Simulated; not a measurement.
# Geometry relaxation, with input and output: WC

The run: geometry relaxation of WC (P-6m2, 2 atoms in the cell). Method and program: DFT PBE, scalar-relativistic, plane waves, PAW, no spin polarisation.

The structure was made by a generator, so it may or may not be a known phase.

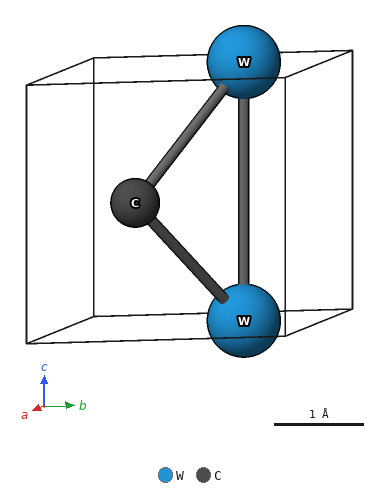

Fig. 1: The input geometry (ball-and-stick view of the cell of the calculation, seen slightly off an axis).

The input
```yaml
crystal:
  lattice:
    - [3.0218413318, 0.0, 0.0]
    - [-1.5109206659, 2.6169913596, 0.0]
    - [0.0, 0.0, 2.9281879159]
  atoms:
    - { symbol: W, position: [0.3333333333, 0.6666666667, 0.0] }
    - { symbol: C, position: [0.6666666667, 0.3333333333, 0.5] }
basis:
  ecutwfc: 420
kpoints:
  mp_grid: { grid: [24, 24, 20] }
hamiltonian:
  xc: pbe
scf:
  occupations: { method: gaussian, width: 0.1 }
output:
  forces: true
  stress: true
  eigenvalues: true
  write_density: true
  write_potential: true
  elf: true
  volumetric_format: npy
relax:
  adjacent_minimum: "off"
  f_tol: 0.01
  max_steps: 30
  cell: { stress_tol: 0.1, fix: [volume] }
```

Run as:
```bash
dft run input.yaml --threads 1 --pin off --max-ram 2560MiB --backend cpu --events-out ev --progress --plain --runs-dir out
```

What the program printed
```
Engine: dft, x86_64-unknown-linux-gnu
Pseudopotentials: kind: paw
Pseudopotential: W, paw, valence charge 14, recommended cutoff 420 eV (normal), W.paw
Pseudopotential: C, paw, valence charge 4, recommended cutoff 420 eV (normal), C.paw
Functional definition: PBE
  parameter kappa = 0.804
  parameter beta = 0.06672455060314922
  exchange = pbe_x(kappa = kappa, mu = beta*pi^2/3)
  correlation = pbe_c(beta = beta)
Crystal: 2 atoms, lattice volume = 23.156 Å³
Basis set: ecut = 420 eV, 417 PW (Γ), exchange–correlation on 48×48×40 points (8 copies of the dense FFT grid, shifted against one another)
Bands: 13, of which v1, the nominal top of the filled ones, is band 9 counted from 1 (8 counted from 0)
Symmetry: 12 space group operations
Space group: P-6m2 (ITA 187), of the structure as read, at distance tolerance 2.9e-5 Å
k-points: 671 of 11520 (time reversal used)
Non-local potential: W, projectors of the file, l = 0: 3, l = 1: 2, l = 2: 2, l = 3: 1
Non-local potential: C, projectors of the file, l = 0: 2, l = 1: 2, l = 2: 1
PAW form: soft (Blöchl's): semilocal exchange-correlation on the pseudo side does not see the compensation charge
PAW one-centre angular grid: W, 590 points (default); XC on 64 Gauss nodes
PAW one-centre angular grid: C, 110 points (default); XC on 64 Gauss nodes
Initial density: superposition of atomic densities (neutral atoms: chi_scale 0, normalization atom), corrected by the library's trained network
Initial wavefunctions: pseudopotential atomic-orbital guess
Functional: x = pbe(κ = 0.804, μ = 0.2195149727645171), c = pbe(β = 0.06672455060314922)
SCF iter   1: F=—  HF=-10635.844105 eV  |F-HF|=—  |Δ(HF+E_count)|=         —  Δρ=7.22e-3  dr2=5.99e-3  ethr=1.77e-3  ⟨swp⟩=5.1  Hψ=42269  notcnv=0
preconditioner: auto → none  [metal: Δε(μ)=0.009 eV  Ē_g=9.083 eV  σ=0.100 eV  W_gap=0.05  n_scr=8 (ndim 8)  ℏωp=24.4 eV  f_vac=0.000  D(μ)=0.31/eV (n_scr^D=0)  sad-step TF]
SCF iter   2: F=—  HF=-10635.846421 eV  |F-HF|=—  |Δ(HF+E_count)|=   2.32e-3  Δρ=4.46e-3  dr2=2.79e-3  ethr=3.33e-5  ⟨swp⟩=2.1  Hψ=16285  notcnv=0
SCF iter   3: F=—  HF=-10635.847089 eV  |F-HF|=—  |Δ(HF+E_count)|=   6.68e-4  Δρ=4.81e-4  dr2=4.93e-5  ethr=1.55e-5  ⟨swp⟩=2.4  Hψ=11906  notcnv=0
SCF iter   4: F=—  HF=-10635.847076 eV  |F-HF|=—  |Δ(HF+E_count)|=   1.26e-5  Δρ=1.18e-4  dr2=1.40e-6  ethr=2.74e-7  ⟨swp⟩=2.0  Hψ=13497  notcnv=0
iter 5 did not close the SCF: its close was put off for the readings that it lacked (scf_convergence_deferred on its scf_iter line)
SCF iter   5: F=-10635.847077 eV  HF=-10635.847077 eV  |F-HF|=4.17e-9  |Δ(HF+E_count)|=   5.80e-7  Δρ=1.79e-5  dr2=3.84e-8  ethr=7.77e-9  ⟨swp⟩=2.7  Hψ=14044  notcnv=0
SCF iter   6: F=-10635.847077 eV  HF=-10635.847077 eV  |F-HF|=2.00e-11  |Δ(HF+E_count)|=   5.13e-9  Δρ=2.59e-6  dr2=8.24e-10  ethr=2.13e-10  ⟨swp⟩=6.3  Hψ=50801  notcnv=0
SCF 1 converged in 6 iterations: F = -10635.847077 eV  dr2 = 8.24e-10
  greatest PAW one-centre occupation: 1.000 electrons in one spin orbital (limit 2), on the W atom at site 0 (counted from 0), in its partial waves of l = 0
relax step   1: F+E_penalty+E_count = -10635.84707704 eV  Δ(F+E_penalty+E_count) = +0.000e0 eV  max|allowed force component| = 1.758e-16 eV/Å  Δτ_max = 0.0000 Å  P = -29.826 GPa  Ω = 23.156 Å³  fix = [volume]  reactions: volume -29.826 GPa  (6 SCF iters, dr2 threshold 1.00e-7 eV, accepted)
Basis set: ecut = 420 eV, 429 PW (Γ), exchange–correlation on 48×48×40 points (8 copies of the dense FFT grid, shifted against one another)
Initial density: handed on by an earlier stage of this run
Initial wavefunctions: those handed on with the density
iter 1 solved again at ethr=2.20e-6 eV; its pass at ethr=3.10e-3 eV (dr2=3.97e-4 eV) is discarded
SCF iter   1: F=—  HF=-10635.845362 eV  |F-HF|=—  |Δ(HF+E_count)|=         —  Δρ=1.41e-3  dr2=5.07e-4  ethr=2.20e-6  ⟨swp⟩=2.1  Hψ=53679  notcnv=0
preconditioner: auto → none  [metal: Δε(μ)=0.004 eV  Ē_g=9.082 eV  σ=0.100 eV  W_gap=0.03  n_scr=8 (ndim 8)  ℏωp=24.4 eV  f_vac=0.000  D(μ)=0.31/eV (n_scr^D=0)]
SCF iter   2: F=—  HF=-10635.845185 eV  |F-HF|=—  |Δ(HF+E_count)|=   1.77e-4  Δρ=4.46e-4  dr2=3.51e-5  ethr=2.20e-6  ⟨swp⟩=2.2  Hψ=12050  notcnv=0
SCF iter   3: F=—  HF=-10635.845172 eV  |F-HF|=—  |Δ(HF+E_count)|=   1.35e-5  Δρ=1.08e-4  dr2=1.02e-6  ethr=1.95e-7  ⟨swp⟩=2.2  Hψ=11521  notcnv=0
iter 4 did not close the SCF: its close was put off for the readings that it lacked (scf_convergence_deferred on its scf_iter line)
SCF iter   4: F=-10635.845172 eV  HF=-10635.845172 eV  |F-HF|=8.53e-10  |Δ(HF+E_count)|=   2.94e-7  Δρ=1.55e-5  dr2=2.80e-8  ethr=5.67e-9  ⟨swp⟩=2.4  Hψ=12794  notcnv=0
iter 5 did not close the SCF: its close was put off for the readings that it lacked (scf_convergence_deferred on its scf_iter line)
SCF iter   5: F=-10635.845172 eV  HF=-10635.845172 eV  |F-HF|=1.16e-10  |Δ(HF+E_count)|=   4.79e-9  Δρ=1.45e-6  dr2=2.34e-10  ethr=1.56e-10  ⟨swp⟩=2.5  Hψ=13867  notcnv=0
SCF iter   6: F=-10635.845172 eV  HF=-10635.845172 eV  |F-HF|=1.82e-12  |Δ(HF+E_count)|=  1.86e-10  Δρ=3.69e-7  dr2=1.16e-11  ethr=1.30e-12  ⟨swp⟩=4.9  Hψ=43881  notcnv=0
SCF 2 converged in 6 iterations: F = -10635.845172 eV  dr2 = 1.16e-11
relax step   2: F+E_penalty+E_count = -10635.84517189 eV  Δ(F+E_penalty+E_count) = +1.905e-3 eV  max|allowed force component| = 2.776e-17 eV/Å  Δτ_max = 0.0000 Å  P = -29.353 GPa  Ω = 23.156 Å³  energy of the carried Pulay correction = -1.955e-5 eV  fix = [volume]  (6 SCF iters, dr2 threshold 2.00e-7 eV, rejected (line search))
iter 1 solved again at ethr=1.07e-6 eV; its pass at ethr=3.10e-3 eV (dr2=1.93e-4 eV) is discarded
SCF iter   1: F=—  HF=-10635.847515 eV  |F-HF|=—  |Δ(HF+E_count)|=         —  Δρ=1.02e-3  dr2=2.70e-4  ethr=1.07e-6  ⟨swp⟩=2.2  Hψ=54363  notcnv=0
preconditioner: auto → none  [metal: Δε(μ)=0.009 eV  Ē_g=9.073 eV  σ=0.100 eV  W_gap=0.05  n_scr=8 (ndim 8)  ℏωp=24.4 eV  f_vac=0.000  D(μ)=0.32/eV (n_scr^D=0)]
SCF iter   2: F=—  HF=-10635.847423 eV  |F-HF|=—  |Δ(HF+E_count)|=   9.26e-5  Δρ=3.24e-4  dr2=1.88e-5  ethr=1.07e-6  ⟨swp⟩=2.2  Hψ=12094  notcnv=0
SCF iter   3: F=—  HF=-10635.847413 eV  |F-HF|=—  |Δ(HF+E_count)|=   9.35e-6  Δρ=7.78e-5  dr2=5.31e-7  ethr=1.05e-7  ⟨swp⟩=2.2  Hψ=11445  notcnv=0
SCF iter   4: F=—  HF=-10635.847413 eV  |F-HF|=—  |Δ(HF+E_count)|=   1.46e-7  Δρ=1.05e-5  dr2=1.21e-8  ethr=2.95e-9  ⟨swp⟩=2.4  Hψ=12041  notcnv=0
SCF iter   5: F=—  HF=-10635.847413 eV  |F-HF|=—  |Δ(HF+E_count)|=   2.80e-9  Δρ=9.43e-7  dr2=9.20e-11  ethr=6.71e-11  ⟨swp⟩=2.5  Hψ=13842  notcnv=0
SCF iter   6: F=-10635.847413 eV  HF=-10635.847413 eV  |F-HF|=7.28e-12  |Δ(HF+E_count)|=  6.73e-11  Δρ=2.50e-7  dr2=4.68e-12  ethr=1.00e-12  ⟨swp⟩=6.6  Hψ=37887  notcnv=0
SCF 3 converged in 6 iterations: F = -10635.847413 eV  dr2 = 4.68e-12
relax step   3: F+E_penalty+E_count = -10635.84741305 eV  Δ(F+E_penalty+E_count) = -3.360e-4 eV  max|allowed force component| = 5.089e-17 eV/Å  Δτ_max = 0.0000 Å  P = -29.702 GPa  Ω = 23.156 Å³  energy of the carried Pulay correction = -5.468e-6 eV  fix = [volume]  reactions: volume -29.702 GPa  (6 SCF iters, accepted)
Initial wavefunctions: pseudopotential atomic-orbital guess (no wavefunctions were taken with the density)
iter 1 solved again at ethr=4.92e-8 eV; its pass at ethr=3.10e-3 eV (dr2=8.86e-6 eV) is discarded
SCF iter   1: F=—  HF=-10635.847426 eV  |F-HF|=—  |Δ(HF+E_count)|=         —  Δρ=1.01e-5  dr2=2.59e-9  ethr=4.92e-8  ⟨swp⟩=3.3  Hψ=68014  notcnv=0
preconditioner: auto → none  [metal: Δε(μ)=0.005 eV  Ē_g=9.073 eV  σ=0.100 eV  W_gap=0.03  n_scr=8 (ndim 8)  ℏωp=24.4 eV  f_vac=0.000  D(μ)=0.32/eV (n_scr^D=0)]
SCF iter   2: F=—  HF=-10635.847420 eV  |F-HF|=—  |Δ(HF+E_count)|=   5.71e-6  Δρ=5.10e-6  dr2=6.52e-10  ethr=1.44e-11  ⟨swp⟩=3.0  Hψ=17497  notcnv=0
iter 3 did not close the SCF: its close was put off for the readings that it lacked (scf_convergence_deferred on its scf_iter line)
SCF iter   3: F=-10635.847420 eV  HF=-10635.847420 eV  |F-HF|=5.46e-12  |Δ(HF+E_count)|=   2.80e-9  Δρ=4.82e-7  dr2=3.33e-11  ethr=3.62e-12  ⟨swp⟩=2.0  Hψ=11970  notcnv=0
iter 4 did not close the SCF: its close was put off for the readings that it lacked (scf_convergence_deferred on its scf_iter line)
SCF iter   4: F=-10635.847420 eV  HF=-10635.847420 eV  |F-HF|=5.46e-12  |Δ(HF+E_count)|=  1.09e-11  Δρ=1.56e-7  dr2=3.71e-12  ethr=1.00e-12  ⟨swp⟩=1.0  Hψ=8723  notcnv=0
iter 5 did not close the SCF: its close was put off for the readings that it lacked (scf_convergence_deferred on its scf_iter line)
SCF iter   5: F=-10635.847420 eV  HF=-10635.847420 eV  |F-HF|=5.46e-12  |Δ(HF+E_count)|=  3.64e-12  Δρ=1.71e-8  dr2=6.48e-14  ethr=1.00e-12  ⟨swp⟩=1.0  Hψ=8723  notcnv=0
iter 6 did not close the SCF: its close was put off for the readings that it lacked (scf_convergence_deferred on its scf_iter line)
SCF iter   6: F=-10635.847420 eV  HF=-10635.847420 eV  |F-HF|=1.82e-12  |Δ(HF+E_count)|=  1.82e-12  Δρ=2.58e-9  dr2=1.22e-15  ethr=1.00e-12  ⟨swp⟩=1.0  Hψ=8723  notcnv=0
SCF iter   7: F=-10635.847420 eV  HF=-10635.847420 eV  |F-HF|=1.82e-12  |Δ(HF+E_count)|=  7.28e-12  Δρ=1.09e-9  dr2=2.77e-16  ethr=1.00e-12  ⟨swp⟩=3.1  Hψ=26464  notcnv=0
SCF 4 converged in 7 iterations: F = -10635.847420 eV  dr2 = 2.77e-16
relax step   4: F+E_penalty+E_count = -10635.84742022 eV  Δ(F+E_penalty+E_count) = -7.171e-6 eV  max|allowed force component| = 5.089e-17 eV/Å  Δτ_max = 0.0000 Å  P = -29.702 GPa  Ω = 23.156 Å³  fix = [volume]  reactions: volume -29.702 GPa  stress off target by 2.14e-2 GPa on what of the cell is left free  SCF on the basis re-selected at this cell (its energy is not comparable with the rows above)  (7 SCF iters)
```

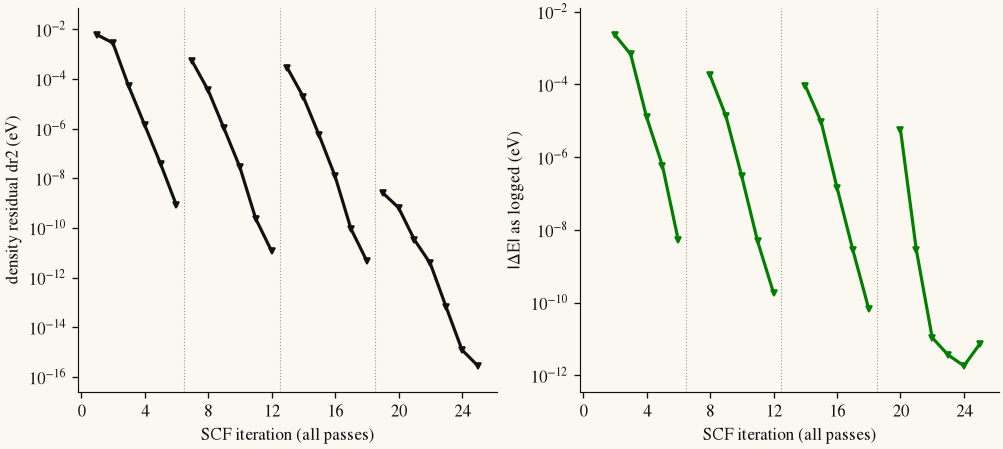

Fig. 2: Convergence of the self-consistent field: density residual dr2 and size of the energy change against the SCF iteration. The dotted lines part the SCF passes of the relaxation: geometry steps, rejected trials and re-solves on a re-selected basis. The passes take 6, 6, 6 and 7 iterations.

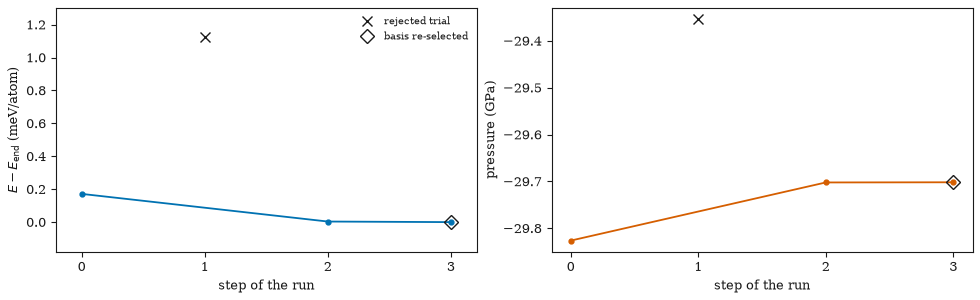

Fig. 3: Progress of the relaxation, step by step (the first geometry is step 0 here and step 1 in the log). Over 2 geometry steps the energy falls by 0.2 meV per atom. All forces vanish by symmetry, so only the cell relaxes. Pressure: −29.83 GPa at the start and −29.70 GPa at the end. The line search rejected the trial step at point 1 (counted from 0) and went back. The atoms keep their places relative to the cell (all moves are under 0.005 Å). Among the contacts that change: W1–W1 2.928 → 2.921 Å. The space group stays P-6m2 (No. 187). A last SCF at the same geometry on a re-selected plane-wave basis shifts the energy by next to nothing (0.0 meV per atom). (Atoms are counted from 1 in the order of the input.)

```
basis re-selected at this cell: Δ(F+E_penalty+E_count) = -7.171e-6 eV, ΔP = +0.000 GPa vs the last step (what re-selecting the basis moved, of the pressure what is left beyond the Pulay correction that the steps carried, after the strain that the cell walked since its last selection, with what the two solves' SCF thresholds leave and, on support functions, any second-order correction that the steps lacked; it is no measure of the basis error at this ecutwfc). This SCF's stress stands 2.14e-2 GPa from its target on what of the cell is left free (relax.cell.stress_tol is 1.00e-1 GPa) and its largest allowed force component is 5.09e-17 eV/Å (relax.f_tol is 1.00e-2 eV/Å): within both
SCF converged after 7 iterations
Free energy (F): -10635.847420 eV
Harris-Foulkes:  -10635.847420 eV  (|F-HF|=1.82e-12)
Internal energy: -10635.845833 eV  (E = F + TS)
E sigma→0 (E₀):  -10635.846627 eV
Entropy (-TS):   -0.001587 eV (-0.794 meV/atom)
Fermi energy:    18.102960 eV
--- Per-component energies (eV) ---
  E_band       = -100.541186
  E_kinetic    = 532.815875
  E_local      = -744.548137  (includes V_loc(G=0)·N_el)
  E_nonlocal   = 24.843388
  E_hartree    = 256.567296
  E_xc         = -313.593008
  E_vxc        = -296.539910  (∫ρ·V_xc dr)
  E_paw        = -8660.444366  (= ΣΔE_a)
  E_vpaw       = -130.246956  (= ΣTr[D̂ρ^β])
  E_aug_tail   = -0.000038  (compensation charges beyond the density's cutoff)
  E_ewald      = -1731.486842
  E_smearing   = -0.001587  (= −TS)
  E_closure    = 0.000000  (closes the sum)
  Σ components = -10635.847420   (vs F -10635.847420, Δ=0.00e0)
--- Forces (eV/Å), atoms counted from 1 ---
  atom   1  W      0.00000000     0.00000000    -0.00000000
  atom   2  C      0.00000000     0.00000000    -0.00000000
  max |Σ_I F_I| component: 1.76e-16 eV/Å
--- Stress (GPa, compression-positive) ---
      -29.691102       0.000000      -0.000000
        0.000000     -29.691102      -0.000000
       -0.000000      -0.000000     -29.723172
  P = ⅓ Tr σ = -29.7018 GPa (-297.018 kbar)
--- Band table (eV; the first three rows and the last of 671) ---
  k-point 0: bands = ["-56.0582", "-20.0589", "-20.0126", "-20.0126", "4.4847", "14.3866", "15.1295", "15.1295", "18.2805", "20.8690", "20.8690", "23.1676", "23.1676"]
  k-point 1: bands = ["-56.0575", "-20.0725", "-20.0115", "-20.0115", "4.5382", "14.3522", "15.1546", "15.1546", "18.2586", "20.6773", "20.6773", "23.2858", "23.2858"]
  k-point 2: bands = ["-56.0556", "-20.1116", "-20.0081", "-20.0081", "4.6965", "14.2269", "15.2290", "15.2290", "18.2391", "20.2246", "20.2246", "23.5115", "23.5115"]
  k-point 670: bands = ["-55.9950", "-20.4728", "-20.3299", "-20.3000", "7.7608", "11.7613", "13.1279", "16.4973", "17.5530", "21.8729", "23.3323", "24.6246", "26.1362"]
--- Relaxed structure (3 steps of the walk, 2 accepted, 1 SCFs on fresh bases) ---
  F+E_penalty+E_count = -10635.84742022 eV   max|allowed force component| = 5.089e-17 eV/Å   (the final SCF, on the basis selected at the relaxed cell)
  cell:  # Å, volume = 23.1565 Å³
    - [3.0253605109025488, 0.0, 6.504217638542914e-20]
    - [-1.5126802554512744, 2.620039058047875, -3.252108819271457e-20]
    - [6.302637829107546e-20, 0.0, 2.9213795873232966]
  atoms:
    - { symbol: W, position: [0.3333333333333333, 0.6666666666666666, 2.3979402246640475e-36] }
    - { symbol: C, position: [0.6666666666666666, 0.33333333333333326, 0.49999999999999994] }
```

Trajectory as extended XYZ (Å, eV, eV/Å), 4 frames, from step=1 to step=4
```
2
Lattice="3.0218 0.0000 0.0000 -1.5109 2.6170 0.0000 0.0000 0.0000 2.9282" Properties=species:S:1:pos:R:3:forces:R:3 step=1 energy=-10635.84708 pressure_GPa=-29.83
W     0.0000    1.7447    0.0000    0.0000   0.0000   0.0000
C     1.5109    0.8723    1.4641    0.0000   0.0000   0.0000
2
Lattice="3.0345 0.0000 0.0000 -1.5172 2.6279 0.0000 0.0000 0.0000 2.9038" Properties=species:S:1:pos:R:3:forces:R:3 step=2 energy=-10635.84517 pressure_GPa=-29.35 accepted=F
W     0.0000    1.7520    0.0000    0.0000   0.0000   0.0000
C     1.5172    0.8760    1.4519    0.0000   0.0000   0.0000
2
Lattice="3.0254 0.0000 0.0000 -1.5127 2.6200 0.0000 0.0000 0.0000 2.9214" Properties=species:S:1:pos:R:3:forces:R:3 step=3 energy=-10635.84741 pressure_GPa=-29.70
W     0.0000    1.7467    0.0000    0.0000   0.0000   0.0000
C     1.5127    0.8733    1.4607    0.0000   0.0000   0.0000
2
Lattice="3.0254 0.0000 0.0000 -1.5127 2.6200 0.0000 0.0000 0.0000 2.9214" Properties=species:S:1:pos:R:3:forces:R:3 step=4 energy=-10635.84742 pressure_GPa=-29.70
W     0.0000    1.7467    0.0000    0.0000   0.0000   0.0000
C     1.5127    0.8733    1.4607    0.0000   0.0000   0.0000
```

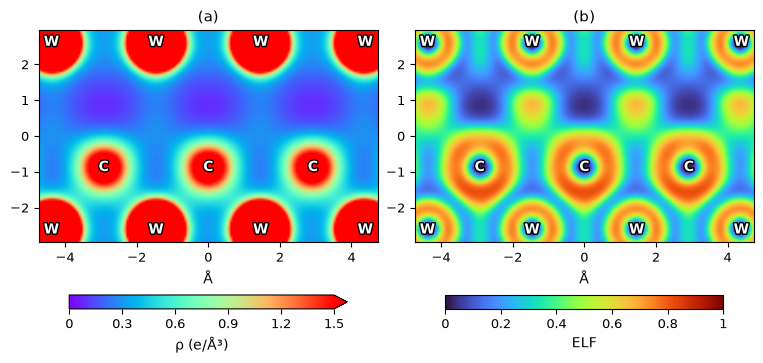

Fig. 4: (a) valence pseudo-density; (b) electron localisation function on the (110) plane of the conventional cell. The section cuts through W and C sites. W–C (2.28 Å): ρ is about 0.57 e/Å³ halfway; the ELF is about 0.30 at the midpoint. W–W (2.92 Å): ρ at the midpoint is about 0.32 e/Å³; the ELF is about 0.30 at the midpoint (no shared electron pair). Away from the nuclei the density in this plane falls to 0.09 e/Å³ at its lowest. The strong features right at W lie inside the PAW spheres (semicore, d or f shells) and say nothing about bonding. In a PAW calculation such maps are meaningful between the atoms, not at the nuclei.

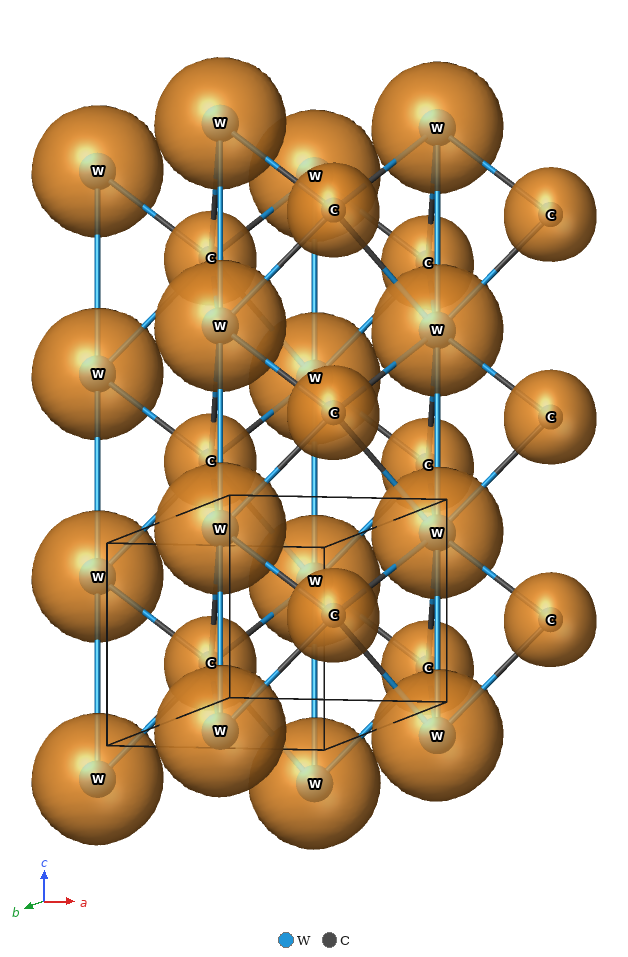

Fig. 5: Isosurface of the valence electron density at 1 e/Å³ (orange), seen at an oblique angle. Sticks mark near contacts. The outline is the cell set on symmetry axes. At this value the density breaks into separate islands; it holds about 55 % of the electrons treated as valence (semicore included). It is pinched off along the W–C (2.28 Å) and W–W (2.92 Å) contacts. On the grid the lowest density along these lines, outside the cores, is 0.56 e/Å³ (W–C, 2.28 Å) and 0.32 e/Å³ (W–W, 2.92 Å).

Results in brief

```csv
quantity,value
outcome,converged
space group (tolerance 0.01 Å),P-6m2 (187)
electrons treated,18
free energy,−10635.8474 eV
Fermi energy,18.103 eV
gap on the k-point mesh,none (metallic)
pressure,−29.70 GPa
final volume,23.16 Å³
largest force (length of the vector) at the end,under 0.001 eV/Å
final cell,"a = 3.025 Å, b = 3.025 Å, c = 2.921 Å, α = 90.00°, β = 90.00°, γ = 120.00°"
hardware,"1 thread of Intel Xeon (Sapphire Rapids), 16 GiB of memory available, shared host"
wall time,58 s
peak memory,0.63 GiB
```

Notes

Spin–orbit coupling is left out, which matters for W. The cell is under a tension of 30 GPa at this level, so it is not at its equilibrium volume.
